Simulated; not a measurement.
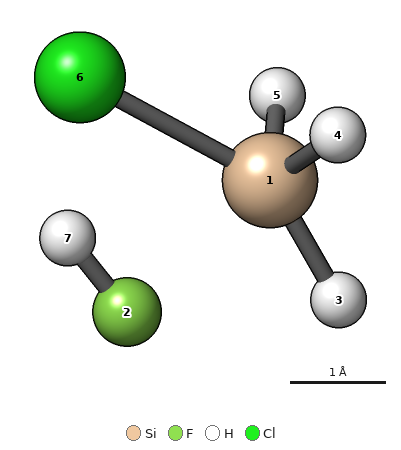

The starting structure (ball-and-stick view, seen at a tilt; atoms are numbered from 1 in the order of the input). Bond lengths as drawn: Cl–Si 2.38 Å, F–H 1.04 Å and H–Si 1.50 to 1.51 Å.

SiH4ClF: molecular dynamics (part 1 of 5)

SiH4ClF, computed with RKS PBE-D4/def2-SVP.

It belongs to a series of runs on one base structure; here: dynamics from the highest image of the converged band. Figures and captions count atoms from 1; the log counts them from 0 in places.

**Input file**
```yaml
crystal:
  periodic: [false, false, false]
  atoms:
    - { symbol: Si, position_ang: [-0.230357, -4.4e-05, -0.11238] }
    - { symbol: F, position_ang: [0.008876, 0.000448, 1.926381] }
    - { symbol: H, position_ang: [1.273356, -0.000308, 0.005058] }
    - { symbol: H, position_ang: [-0.56106, 1.271634, -0.829188] }
    - { symbol: H, position_ang: [-0.561163, -1.271256, -0.83] }
    - { symbol: Cl, position_ang: [-2.37122, -0.000614, 0.933662] }
    - { symbol: H, position_ang: [-1.02963, 0.00014, 2.003069] }
basis:
  gaussian: { orbitals: def2-SVP }
hamiltonian:
  xc: pbe
  dispersion: d4
md:
  timestep: 0.5
  n_steps: 200
  ensemble: nve
  temperature: 300.0
  initial_velocities: maxwell_boltzmann
  seed: 8971
```

Run on 1 thread of Arm Neoverse V1, 24 GiB of memory available, shared host.

Launched with:
```bash
dft run input.yaml --threads 1 --pin off --max-ram 2048MiB --backend cpu --events-out ev --progress --plain --runs-dir out
```

**Log**
```
Engine: dft, aarch64-unknown-linux-gnu
Functional definition: PBE
  parameter kappa = 0.804
  parameter beta = 0.06672455060314922
  exchange = pbe_x(kappa = kappa, mu = beta*pi^2/3)
  correlation = pbe_c(beta = beta)
771 factors; their error is unknown
mean field evaluation 1: about -23160.3618 eV, gradient 2.6e1 eV
mean field evaluation 2: about -23158.7097 eV, gradient 4.4e1 eV
mean field evaluation 4: about -23161.6655 eV, gradient 2.2e0 eV
mean field evaluation 8: about -23161.6252 eV, gradient 3.2e-2 eV
mean field -23161.62523013 eV, -851.1740276937 hartree, gradient 5.1e-5 eV, S^2 0.000000; 0 other end points of the search recorded, 0 dependent functions left out
the calculation of the forces begins
reference -23161.62525857 eV, -851.1740287391 hartree; 22, 22 occupied and 48, 48 virtual orbitals, 771 factors
md step     0: t =     0.00 fs  T =   300.0 K  F+E_penalty+E_count = -23161.74181408 eV  E_kin = 0.193890 eV  conserved = -23161.54792408 eV  (23 SCF iters)
these checks for a lower state are left out or cut short: starts, cluster_reference, orbital_swaps, neighbouring_geometries, increment
771 factors; their error is unknown
mean field evaluation 16: about -23161.6756 eV, gradient 3.1e-3 eV
mean field -23161.62134340 eV, -851.1738848591 hartree, gradient 1.2e-5 eV, S^2 0.000000; 0 other end points of the search recorded, 0 dependent functions left out
the calculation of the forces begins
reference -23161.62137182 eV, -851.1738859034 hartree; 22, 22 occupied and 48, 48 virtual orbitals, 771 factors
md step     1: t =     0.50 fs  T =   294.1 K  F+E_penalty+E_count = -23161.73796151 eV  E_kin = 0.190062 eV  conserved = -23161.54789915 eV  (27 SCF iters)
[... from here on the SCF iterations and repeated set-up lines of each step are left out, up to the last step ...]
md step     2: t =     1.00 fs  T =   277.1 K  F+E_penalty+E_count = -23161.72687624 eV  E_kin = 0.179086 eV  conserved = -23161.54779047 eV  (27 SCF iters)
md step     3: t =     1.50 fs  T =   251.8 K  F+E_penalty+E_count = -23161.71034076 eV  E_kin = 0.162733 eV  conserved = -23161.54760748 eV  (27 SCF iters)
md step     4: t =     2.00 fs  T =   222.6 K  F+E_penalty+E_count = -23161.69126959 eV  E_kin = 0.143885 eV  conserved = -23161.54738486 eV  (28 SCF iters)
md step     5: t =     2.50 fs  T =   194.9 K  F+E_penalty+E_count = -23161.67316094 eV  E_kin = 0.125985 eV  conserved = -23161.54717636 eV  (28 SCF iters)
md step     6: t =     3.00 fs  T =   173.6 K  F+E_penalty+E_count = -23161.65926634 eV  E_kin = 0.112227 eV  conserved = -23161.54703914 eV  (28 SCF iters)
md step     7: t =     3.50 fs  T =   162.0 K  F+E_penalty+E_count = -23161.65172828 eV  E_kin = 0.104720 eV  conserved = -23161.54700821 eV  (28 SCF iters)
md step     8: t =     4.00 fs  T =   160.9 K  F+E_penalty+E_count = -23161.65104559 eV  E_kin = 0.103964 eV  conserved = -23161.54708134 eV  (28 SCF iters)
md step     9: t =     4.50 fs  T =   168.5 K  F+E_penalty+E_count = -23161.65609465 eV  E_kin = 0.108872 eV  conserved = -23161.54722296 eV  (28 SCF iters)
md step    10: t =     5.00 fs  T =   181.4 K  F+E_penalty+E_count = -23161.66465065 eV  E_kin = 0.117266 eV  conserved = -23161.54738483 eV  (28 SCF iters)
md step    11: t =     5.50 fs  T =   195.9 K  F+E_penalty+E_count = -23161.67411518 eV  E_kin = 0.126588 eV  conserved = -23161.54752716 eV  (27 SCF iters)
md step    12: t =     6.00 fs  T =   208.1 K  F+E_penalty+E_count = -23161.68213783 eV  E_kin = 0.134509 eV  conserved = -23161.54762896 eV  (27 SCF iters)
md step    13: t =     6.50 fs  T =   215.5 K  F+E_penalty+E_count = -23161.68697225 eV  E_kin = 0.139287 eV  conserved = -23161.54768481 eV  (27 SCF iters)
md step    14: t =     7.00 fs  T =   216.4 K  F+E_penalty+E_count = -23161.68758823 eV  E_kin = 0.139889 eV  conserved = -23161.54769903 eV  (27 SCF iters)
md step    15: t =     7.50 fs  T =   210.4 K  F+E_penalty+E_count = -23161.68363605 eV  E_kin = 0.135959 eV  conserved = -23161.54767748 eV  (27 SCF iters)
md step    16: t =     8.00 fs  T =   197.6 K  F+E_penalty+E_count = -23161.67536687 eV  E_kin = 0.127741 eV  conserved = -23161.54762594 eV  (25 SCF iters)
md step    17: t =     8.50 fs  T =   179.5 K  F+E_penalty+E_count = -23161.66355086 eV  E_kin = 0.116003 eV  conserved = -23161.54754773 eV  (27 SCF iters)
md step    18: t =     9.00 fs  T =   157.8 K  F+E_penalty+E_count = -23161.64940449 eV  E_kin = 0.101956 eV  conserved = -23161.54744866 eV  (28 SCF iters)
md step    19: t =     9.50 fs  T =   134.9 K  F+E_penalty+E_count = -23161.63449296 eV  E_kin = 0.087156 eV  conserved = -23161.54733699 eV  (28 SCF iters)
md step    20: t =    10.00 fs  T =   113.5 K  F+E_penalty+E_count = -23161.62058740 eV  E_kin = 0.073362 eV  conserved = -23161.54722521 eV  (28 SCF iters)
md step    21: t =    10.50 fs  T =    96.4 K  F+E_penalty+E_count = -23161.60946020 eV  E_kin = 0.062331 eV  conserved = -23161.54712883 eV  (28 SCF iters)
md step    22: t =    11.00 fs  T =    86.0 K  F+E_penalty+E_count = -23161.60263576 eV  E_kin = 0.055572 eV  conserved = -23161.54706372 eV  (28 SCF iters)
md step    23: t =    11.50 fs  T =    83.7 K  F+E_penalty+E_count = -23161.60114064 eV  E_kin = 0.054099 eV  conserved = -23161.54704200 eV  (22 SCF iters)
md step    24: t =    12.00 fs  T =    90.1 K  F+E_penalty+E_count = -23161.60531506 eV  E_kin = 0.058247 eV  conserved = -23161.54706844 eV  (22 SCF iters)
md step    25: t =    12.50 fs  T =   104.6 K  F+E_penalty+E_count = -23161.61474025 eV  E_kin = 0.067601 eV  conserved = -23161.54713884 eV  (28 SCF iters)
md step    26: t =    13.00 fs  T =   125.4 K  F+E_penalty+E_count = -23161.62830478 eV  E_kin = 0.081063 eV  conserved = -23161.54724138 eV  (28 SCF iters)
md step    27: t =    13.50 fs  T =   150.1 K  F+E_penalty+E_count = -23161.64439050 eV  E_kin = 0.097030 eV  conserved = -23161.54736019 eV  (28 SCF iters)
md step    28: t =    14.00 fs  T =   175.8 K  F+E_penalty+E_count = -23161.66112418 eV  E_kin = 0.113645 eV  conserved = -23161.54747966 eV  (27 SCF iters)
md step    29: t =    14.50 fs  T =   199.7 K  F+E_penalty+E_count = -23161.67662968 eV  E_kin = 0.129043 eV  conserved = -23161.54758688 eV  (27 SCF iters)
md step    30: t =    15.00 fs  T =   219.0 K  F+E_penalty+E_count = -23161.68923574 eV  E_kin = 0.141562 eV  conserved = -23161.54767421 eV  (26 SCF iters)
md step    31: t =    15.50 fs  T =   231.9 K  F+E_penalty+E_count = -23161.69761935 eV  E_kin = 0.149883 eV  conserved = -23161.54773635 eV  (27 SCF iters)
md step    32: t =    16.00 fs  T =   237.0 K  F+E_penalty+E_count = -23161.70091141 eV  E_kin = 0.153144 eV  conserved = -23161.54776703 eV  (27 SCF iters)
md step    33: t =    16.50 fs  T =   233.7 K  F+E_penalty+E_count = -23161.69880905 eV  E_kin = 0.151055 eV  conserved = -23161.54775443 eV  (27 SCF iters)
md step    34: t =    17.00 fs  T =   222.9 K  F+E_penalty+E_count = -23161.69174104 eV  E_kin = 0.144056 eV  conserved = -23161.54768465 eV  (27 SCF iters)
md step    35: t =    17.50 fs  T =   206.6 K  F+E_penalty+E_count = -23161.68106328 eV  E_kin = 0.133517 eV  conserved = -23161.54754650 eV  (24 SCF iters)
md step    36: t =    18.00 fs  T =   188.5 K  F+E_penalty+E_count = -23161.66917901 eV  E_kin = 0.121831 eV  conserved = -23161.54734825 eV  (27 SCF iters)
md step    37: t =    18.50 fs  T =   173.6 K  F+E_penalty+E_count = -23161.65935841 eV  E_kin = 0.112228 eV  conserved = -23161.54713091 eV  (27 SCF iters)
md step    38: t =    19.00 fs  T =   167.3 K  F+E_penalty+E_count = -23161.65506524 eV  E_kin = 0.108098 eV  conserved = -23161.54696758 eV  (28 SCF iters)
md step    39: t =    19.50 fs  T =   173.2 K  F+E_penalty+E_count = -23161.65884098 eV  E_kin = 0.111908 eV  conserved = -23161.54693287 eV  (28 SCF iters)
md step    40: t =    20.00 fs  T =   192.1 K  F+E_penalty+E_count = -23161.67120418 eV  E_kin = 0.124147 eV  conserved = -23161.54705745 eV  (28 SCF iters)
md step    41: t =    20.50 fs  T =   221.1 K  F+E_penalty+E_count = -23161.69021489 eV  E_kin = 0.142911 eV  conserved = -23161.54730378 eV  (27 SCF iters)
md step    42: t =    21.00 fs  T =   254.5 K  F+E_penalty+E_count = -23161.71204212 eV  E_kin = 0.164455 eV  conserved = -23161.54758693 eV  (27 SCF iters)
md step    43: t =    21.50 fs  T =   285.3 K  F+E_penalty+E_count = -23161.73224075 eV  E_kin = 0.184420 eV  conserved = -23161.54782058 eV  (27 SCF iters)
md step    44: t =    22.00 fs  T =   308.1 K  F+E_penalty+E_count = -23161.74706439 eV  E_kin = 0.199110 eV  conserved = -23161.54795449 eV  (27 SCF iters)
md step    45: t =    22.50 fs  T =   319.2 K  F+E_penalty+E_count = -23161.75427406 eV  E_kin = 0.206294 eV  conserved = -23161.54798022 eV  (27 SCF iters)
md step    46: t =    23.00 fs  T =   317.8 K  F+E_penalty+E_count = -23161.75332622 eV  E_kin = 0.205412 eV  conserved = -23161.54791441 eV  (27 SCF iters)
md step    47: t =    23.50 fs  T =   305.4 K  F+E_penalty+E_count = -23161.74514194 eV  E_kin = 0.197357 eV  conserved = -23161.54778479 eV  (27 SCF iters)
md step    48: t =    24.00 fs  T =   284.8 K  F+E_penalty+E_count = -23161.73169848 eV  E_kin = 0.184081 eV  conserved = -23161.54761766 eV  (27 SCF iters)
md step    49: t =    24.50 fs  T =   260.2 K  F+E_penalty+E_count = -23161.71561227 eV  E_kin = 0.168176 eV  conserved = -23161.54743603 eV  (26 SCF iters)
md step    50: t =    25.00 fs  T =   236.0 K  F+E_penalty+E_count = -23161.69975929 eV  E_kin = 0.152498 eV  conserved = -23161.54726089 eV  (28 SCF iters)
md step    51: t =    25.50 fs  T =   216.3 K  F+E_penalty+E_count = -23161.68692318 eV  E_kin = 0.139810 eV  conserved = -23161.54711302 eV  (28 SCF iters)
md step    52: t =    26.00 fs  T =   204.9 K  F+E_penalty+E_count = -23161.67945415 eV  E_kin = 0.132442 eV  conserved = -23161.54701220 eV  (28 SCF iters)
md step    53: t =    26.50 fs  T =   204.2 K  F+E_penalty+E_count = -23161.67894750 eV  E_kin = 0.131972 eV  conserved = -23161.54697559 eV  (25 SCF iters)
md step    54: t =    27.00 fs  T =   215.0 K  F+E_penalty+E_count = -23161.68597426 eV  E_kin = 0.138960 eV  conserved = -23161.54701452 eV  (28 SCF iters)
md step    55: t =    27.50 fs  T =   236.4 K  F+E_penalty+E_count = -23161.69991008 eV  E_kin = 0.152778 eV  conserved = -23161.54713228 eV  (27 SCF iters)
md step    56: t =    28.00 fs  T =   265.5 K  F+E_penalty+E_count = -23161.71890048 eV  E_kin = 0.171578 eV  conserved = -23161.54732222 eV  (27 SCF iters)
md step    57: t =    28.50 fs  T =   297.7 K  F+E_penalty+E_count = -23161.73999114 eV  E_kin = 0.192425 eV  conserved = -23161.54756595 eV  (27 SCF iters)
md step    58: t =    29.00 fs  T =   327.4 K  F+E_penalty+E_count = -23161.75945401 eV  E_kin = 0.211625 eV  conserved = -23161.54782950 eV  (27 SCF iters)
md step    59: t =    29.50 fs  T =   348.6 K  F+E_penalty+E_count = -23161.77336382 eV  E_kin = 0.225306 eV  conserved = -23161.54805746 eV  (27 SCF iters)
md step    60: t =    30.00 fs  T =   356.4 K  F+E_penalty+E_count = -23161.77849092 eV  E_kin = 0.230318 eV  conserved = -23161.54817320 eV  (27 SCF iters)
md step    61: t =    30.50 fs  T =   348.7 K  F+E_penalty+E_count = -23161.77347709 eV  E_kin = 0.225380 eV  conserved = -23161.54809702 eV  (27 SCF iters)
md step    62: t =    31.00 fs  T =   328.3 K  F+E_penalty+E_count = -23161.75997178 eV  E_kin = 0.212174 eV  conserved = -23161.54779812 eV  (27 SCF iters)
md step    63: t =    31.50 fs  T =   302.7 K  F+E_penalty+E_count = -23161.74296731 eV  E_kin = 0.195614 eV  conserved = -23161.54735372 eV  (27 SCF iters)
md step    64: t =    32.00 fs  T =   282.4 K  F+E_penalty+E_count = -23161.72948982 eV  E_kin = 0.182532 eV  conserved = -23161.54695812 eV  (27 SCF iters)
md step    65: t =    32.50 fs  T =   276.7 K  F+E_penalty+E_count = -23161.72564522 eV  E_kin = 0.178829 eV  conserved = -23161.54681646 eV  (28 SCF iters)
md step    66: t =    33.00 fs  T =   288.7 K  F+E_penalty+E_count = -23161.73360437 eV  E_kin = 0.186616 eV  conserved = -23161.54698840 eV  (28 SCF iters)
md step    67: t =    33.50 fs  T =   314.7 K  F+E_penalty+E_count = -23161.75072952 eV  E_kin = 0.203386 eV  conserved = -23161.54734362 eV  (27 SCF iters)
md step    68: t =    34.00 fs  T =   346.3 K  F+E_penalty+E_count = -23161.77147550 eV  E_kin = 0.223800 eV  conserved = -23161.54767593 eV  (27 SCF iters)
md step    69: t =    34.50 fs  T =   375.4 K  F+E_penalty+E_count = -23161.79045208 eV  E_kin = 0.242600 eV  conserved = -23161.54785185 eV  (27 SCF iters)
md step    70: t =    35.00 fs  T =   397.1 K  F+E_penalty+E_count = -23161.80452379 eV  E_kin = 0.256666 eV  conserved = -23161.54785761 eV  (27 SCF iters)
md step    71: t =    35.50 fs  T =   410.7 K  F+E_penalty+E_count = -23161.81317081 eV  E_kin = 0.265418 eV  conserved = -23161.54775304 eV  (27 SCF iters)
md step    72: t =    36.00 fs  T =   417.9 K  F+E_penalty+E_count = -23161.81768931 eV  E_kin = 0.270080 eV  conserved = -23161.54760978 eV  (24 SCF iters)
md step    73: t =    36.50 fs  T =   421.9 K  F+E_penalty+E_count = -23161.82013159 eV  E_kin = 0.272655 eV  conserved = -23161.54747624 eV  (27 SCF iters)
md step    74: t =    37.00 fs  T =   425.7 K  F+E_penalty+E_count = -23161.82252917 eV  E_kin = 0.275155 eV  conserved = -23161.54737454 eV  (28 SCF iters, 3 dispersion substeps)
md step    75: t =    37.50 fs  T =   432.0 K  F+E_penalty+E_count = -23161.82650530 eV  E_kin = 0.279197 eV  conserved = -23161.54730788 eV  (28 SCF iters, 3 dispersion substeps)
md step    76: t =    38.00 fs  T =   442.4 K  F+E_penalty+E_count = -23161.83317258 eV  E_kin = 0.285899 eV  conserved = -23161.54727323 eV  (27 SCF iters, 3 dispersion substeps)
md step    77: t =    38.50 fs  T =   457.8 K  F+E_penalty+E_count = -23161.84315103 eV  E_kin = 0.295884 eV  conserved = -23161.54726727 eV  (27 SCF iters, 3 dispersion substeps)
md step    78: t =    39.00 fs  T =   478.6 K  F+E_penalty+E_count = -23161.85658895 eV  E_kin = 0.309295 eV  conserved = -23161.54729405 eV  (27 SCF iters, 3 dispersion substeps)
md step    79: t =    39.50 fs  T =   504.0 K  F+E_penalty+E_count = -23161.87310650 eV  E_kin = 0.325743 eV  conserved = -23161.54736326 eV  (27 SCF iters, 3 dispersion substeps)
md step    80: t =    40.00 fs  T =   532.5 K  F+E_penalty+E_count = -23161.89166886 eV  E_kin = 0.344183 eV  conserved = -23161.54748582 eV  (27 SCF iters, 3 dispersion substeps)
md step    81: t =    40.50 fs  T =   561.4 K  F+E_penalty+E_count = -23161.91047063 eV  E_kin = 0.362811 eV  conserved = -23161.54765986 eV  (27 SCF iters, 3 dispersion substeps)
md step    82: t =    41.00 fs  T =   586.7 K  F+E_penalty+E_count = -23161.92703311 eV  E_kin = 0.379181 eV  conserved = -23161.54785174 eV  (27 SCF iters, 3 dispersion substeps)
md step    83: t =    41.50 fs  T =   604.7 K  F+E_penalty+E_count = -23161.93878944 eV  E_kin = 0.390808 eV  conserved = -23161.54798189 eV  (27 SCF iters, 3 dispersion substeps)
md step    84: t =    42.00 fs  T =   613.3 K  F+E_penalty+E_count = -23161.94433295 eV  E_kin = 0.396395 eV  conserved = -23161.54793758 eV  (27 SCF iters, 3 dispersion substeps)
md step    85: t =    42.50 fs  T =   614.9 K  F+E_penalty+E_count = -23161.94503630 eV  E_kin = 0.397389 eV  conserved = -23161.54764767 eV  (27 SCF iters, 3 dispersion substeps)
md step    86: t =    43.00 fs  T =   616.9 K  F+E_penalty+E_count = -23161.94590769 eV  E_kin = 0.398714 eV  conserved = -23161.54719391 eV  (27 SCF iters, 3 dispersion substeps)
md step    87: t =    43.50 fs  T =   630.2 K  F+E_penalty+E_count = -23161.95413924 eV  E_kin = 0.407297 eV  conserved = -23161.54684219 eV  (27 SCF iters, 3 dispersion substeps)
md step    88: t =    44.00 fs  T =   662.6 K  F+E_penalty+E_count = -23161.97508949 eV  E_kin = 0.428217 eV  conserved = -23161.54687246 eV  (27 SCF iters, 3 dispersion substeps)
md step    89: t =    44.50 fs  T =   713.1 K  F+E_penalty+E_count = -23162.00822911 eV  E_kin = 0.460908 eV  conserved = -23161.54732079 eV  (27 SCF iters, 3 dispersion substeps)
md step    90: t =    45.00 fs  T =   771.7 K  F+E_penalty+E_count = -23162.04666054 eV  E_kin = 0.498731 eV  conserved = -23161.54792910 eV  (24 SCF iters, 3 dispersion substeps)
md step    91: t =    45.50 fs  T =   823.9 K  F+E_penalty+E_count = -23162.08088634 eV  E_kin = 0.532514 eV  conserved = -23161.54837192 eV  (27 SCF iters, 3 dispersion substeps)
md step    92: t =    46.00 fs  T =   859.0 K  F+E_penalty+E_count = -23162.10367638 eV  E_kin = 0.555189 eV  conserved = -23161.54848774 eV  (27 SCF iters, 3 dispersion substeps)
md step    93: t =    46.50 fs  T =   873.2 K  F+E_penalty+E_count = -23162.11268098 eV  E_kin = 0.564371 eV  conserved = -23161.54831042 eV  (27 SCF iters, 3 dispersion substeps)
md step    94: t =    47.00 fs  T =   869.8 K  F+E_penalty+E_count = -23162.11014346 eV  E_kin = 0.562175 eV  conserved = -23161.54796799 eV  (27 SCF iters, 3 dispersion substeps)
md step    95: t =    47.50 fs  T =   856.4 K  F+E_penalty+E_count = -23162.10107189 eV  E_kin = 0.553487 eV  conserved = -23161.54758490 eV  (27 SCF iters, 3 dispersion substeps)
md step    96: t =    48.00 fs  T =   841.8 K  F+E_penalty+E_count = -23162.09131248 eV  E_kin = 0.544066 eV  conserved = -23161.54724603 eV  (27 SCF iters, 3 dispersion substeps)
md step    97: t =    48.50 fs  T =   834.2 K  F+E_penalty+E_count = -23162.08615945 eV  E_kin = 0.539161 eV  conserved = -23161.54699862 eV  (28 SCF iters, 3 dispersion substeps)
md step    98: t =    49.00 fs  T =   839.6 K  F+E_penalty+E_count = -23162.08952575 eV  E_kin = 0.542657 eV  conserved = -23161.54686885 eV  (27 SCF iters, 3 dispersion substeps)
md step    99: t =    49.50 fs  T =   861.2 K  F+E_penalty+E_count = -23162.10346880 eV  E_kin = 0.556595 eV  conserved = -23161.54687374 eV  (27 SCF iters, 3 dispersion substeps)
md step   100: t =    50.00 fs  T =   898.8 K  F+E_penalty+E_count = -23162.12789760 eV  E_kin = 0.580871 eV  conserved = -23161.54702621 eV  (27 SCF iters, 3 dispersion substeps)
md step   101: t =    50.50 fs  T =   948.6 K  F+E_penalty+E_count = -23162.16039933 eV  E_kin = 0.613071 eV  conserved = -23161.54732830 eV  (27 SCF iters, 3 dispersion substeps)
md step   102: t =    51.00 fs  T =  1003.4 K  F+E_penalty+E_count = -23162.19628243 eV  E_kin = 0.648528 eV  conserved = -23161.54775406 eV  (27 SCF iters, 3 dispersion substeps)
md step   103: t =    51.50 fs  T =  1053.5 K  F+E_penalty+E_count = -23162.22910298 eV  E_kin = 0.680882 eV  conserved = -23161.54822119 eV  (27 SCF iters, 3 dispersion substeps)
md step   104: t =    52.00 fs  T =  1088.5 K  F+E_penalty+E_count = -23162.25207504 eV  E_kin = 0.703508 eV  conserved = -23161.54856740 eV  (27 SCF iters, 3 dispersion substeps)
md step   105: t =    52.50 fs  T =  1101.7 K  F+E_penalty+E_count = -23162.26061961 eV  E_kin = 0.712039 eV  conserved = -23161.54858024 eV  (27 SCF iters, 3 dispersion substeps)
md step   106: t =    53.00 fs  T =  1094.4 K  F+E_penalty+E_count = -23162.25546826 eV  E_kin = 0.707335 eV  conserved = -23161.54813343 eV  (27 SCF iters, 3 dispersion substeps)
md step   107: t =    53.50 fs  T =  1078.2 K  F+E_penalty+E_count = -23162.24421530 eV  E_kin = 0.696829 eV  conserved = -23161.54738670 eV  (27 SCF iters, 3 dispersion substeps)
md step   108: t =    54.00 fs  T =  1070.3 K  F+E_penalty+E_count = -23162.23854334 eV  E_kin = 0.691725 eV  conserved = -23161.54681805 eV  (24 SCF iters, 3 dispersion substeps)
md step   109: t =    54.50 fs  T =  1083.5 K  F+E_penalty+E_count = -23162.24709829 eV  E_kin = 0.700242 eV  conserved = -23161.54685649 eV  (27 SCF iters, 3 dispersion substeps)
md step   110: t =    55.00 fs  T =  1116.9 K  F+E_penalty+E_count = -23162.26930375 eV  E_kin = 0.721851 eV  conserved = -23161.54745235 eV  (27 SCF iters, 3 dispersion substeps)
```

Cost: the PBE-D4/def2-SVP dynamics run behind this (7 atoms in its input) needed 5.2 min on one thread of Arm Neoverse V1. The machine was shared, so the time is rough. The program was a development build.
